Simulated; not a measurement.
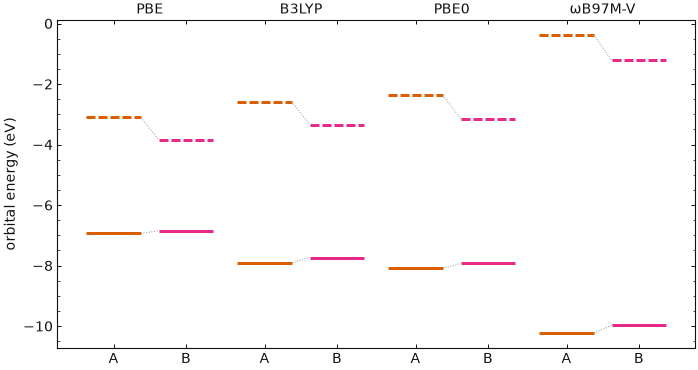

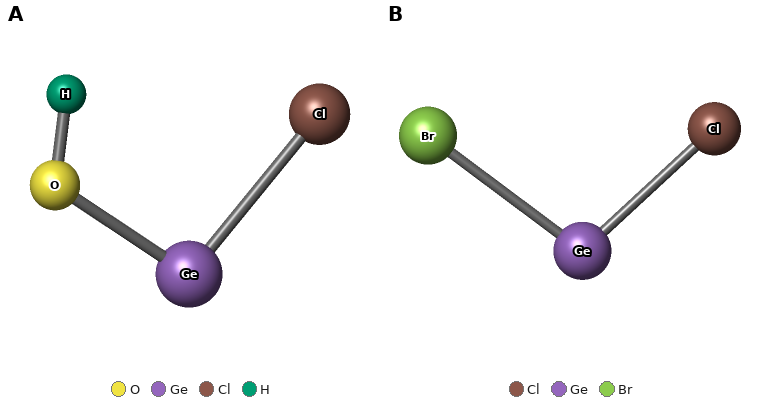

One change: A, GeHOCl (SMILES [OH][Ge][Cl]), becomes B, GeBrCl (SMILES [Cl][Ge][Br]). OH on Ge is replaced by Br. HOMO (solid) and LUMO (dashed) computed in def2-TZVPP at PBE0-D4/def2-TZVP geometries, both minima by their frequencies, gas phase.

What does the change do to HOMO and LUMO?

PBE: the HOMO rises by 0.09 eV, the LUMO falls by 0.74 eV, and the separation goes from 3.83 to 3.00 eV. B3LYP: the HOMO rises by 0.18 eV, the LUMO falls by 0.76 eV, and the separation goes from 5.33 to 4.39 eV. PBE0: the HOMO rises by 0.16 eV, the LUMO falls by 0.79 eV, and the separation goes from 5.73 to 4.78 eV. ωB97M-V: the HOMO rises by 0.27 eV, the LUMO falls by 0.84 eV, and the separation goes from 9.86 to 8.75 eV.

Do the functionals agree on the effect?

They agree on the direction for both levels; the HOMO shift lies between 0.09 and 0.27 eV and the LUMO shift between −0.84 and −0.74 eV, while the separations themselves differ by up to 6.0 eV between functionals.
